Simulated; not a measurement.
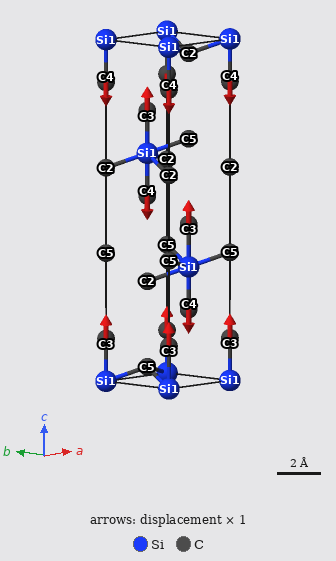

A relaxation of a crystal of SiC4 (a generated structure, set up in R-3m) (coarse preliminary run). The starting structure is drawn; red arrows show the displacements (the part carried along by the change of the cell is left out), at their true length.

A ball-and-stick model of the conventional cell (3 times the calculation's cell), seen from a free direction. Lengths and directions refer to the drawn axes.

Method: DFT PBE, scalar-relativistic, plane waves, PAW.

Input file:
```yaml
crystal:
  lattice:
    - [1.68812732, 0.97464076, 5.51340074]
    - [-1.68812732, 0.97464076, 5.51340074]
    - [0.0, -1.94928153, 5.51340074]
  atoms:
    - { symbol: Si, position: [0.0, 0.0, 0.0] }
    - { symbol: C, position: [0.625, 0.625, 0.625] }
    - { symbol: C, position: [0.125, 0.125, 0.125] }
    - { symbol: C, position: [0.875, 0.875, 0.875] }
    - { symbol: C, position: [0.375, 0.375, 0.375] }
basis:
  ecutwfc: 420
kpoints:
  mp_grid: { grid: [6, 6, 6] }
hamiltonian:
  xc: pbe
scf:
  occupations: { method: gaussian, width: 0.1 }
  lower_state_search: "off"
output:
  forces: true
  stress: true
  eigenvalues: true
relax:
  adjacent_minimum: "off"
  f_tol: 0.04
  max_steps: 70
  cell: { stress_tol: 0.4 }
```

Run as
```bash
dft run input.yaml --threads 1 --pin off --max-ram 2560MiB --backend cpu --events-out ev --progress --plain --runs-dir out
```

### What happened in the run?

After 26 accepted moves (30 points after the start) the energy has fallen by 6.728 eV per cell of the calculation. The largest force component goes from 1.2 to 0.017 eV/Å. Pressure: −23.01 GPa at the start and 0.14 GPa at the end. The SCF was repeated 4 times at an unchanged geometry on a basis and grid sized afresh for the cell, which shifted the energy by 0.244 eV per cell of the calculation at most. The largest moves relative to the cell, 1.18 Å, are those of C3 and C4. C3 goes along +c. Si stays in place. Cell: a = b 3.376 → 2.608 Å (−22.7 %), c 16.540 → 28.433 Å (+71.9 %). Volume +2.6 %. Some distances before and after: Si1–C3 2.068 → 4.739 Å, C3–C4 2.387 → 1.506 Å, Si1–Si1 3.376 → 2.608 Å, Si1–C2 2.068 → 1.915 Å. New near contacts form: C3–C4 (2.39 → 1.51 Å). Near contacts open: Si1–C3 (2.07 → 4.74 Å), Si1–C4 (2.07 → 4.74 Å). Among the angles between lasting bonds that change: C2–Si1–C2 109.5° → 85.9°, C2–Si1–C5 70.5° → 94.1°, Si1–C2–Si1 109.5° → 85.9°. The space group stays R-3m (No. 166). The run took 47 s on 1 thread of Arm Neoverse V2, with other jobs on the host, peak memory 0.32 GiB.
